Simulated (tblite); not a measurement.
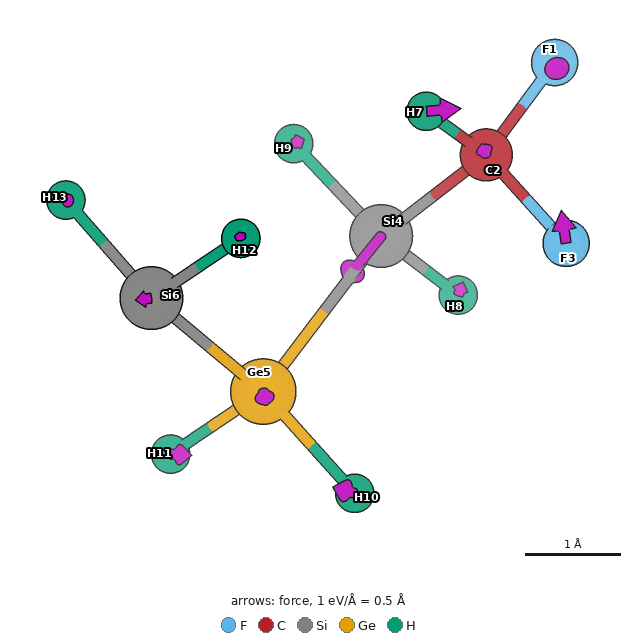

Starting geometry of CH₇F₂GeSi₂ (multiplicity 2) with the computed forces as purple arrows. Style: ball-and-stick. Shown from a free direction.

Method: GFN2-xTB geometry optimisation, gas phase (tblite). 

Q: What follows when this structure is relaxed?

A: It isn't relaxed: the largest force vector, on Si4, is 2.07 eV/Å. The final displacements follow the starting forces only in part (cosine between the two patterns 0.36). The largest move after the best rigid fit is that of F3, 3.00 Å. Largest moves by element: F 3.00 Å, H 1.72 Å, Si 0.49 Å, C 0.47 Å, Ge 0.19 Å. Some distances before and after: C2–Si4 1.867 → 1.934 Å, Si4–Ge5 2.313 → 2.358 Å, Ge5–H10 1.552 → 1.523 Å, Ge5–Si6 2.314 → 2.338 Å. Among the angles between lasting bonds that change: Si4–Ge5–Si6 108.4° → 126.9°, C2–Si4–Ge5 109.7° → 98.0°, H10–Ge5–H11 109.8° → 98.2°. Among other motions, groups turn about C2–Si4 by about 125°. After 247 geometry steps the energy has fallen by 46.5 kJ/mol. Cost: 1.8 s on 1 thread of Arm Neoverse V1 (shared host).
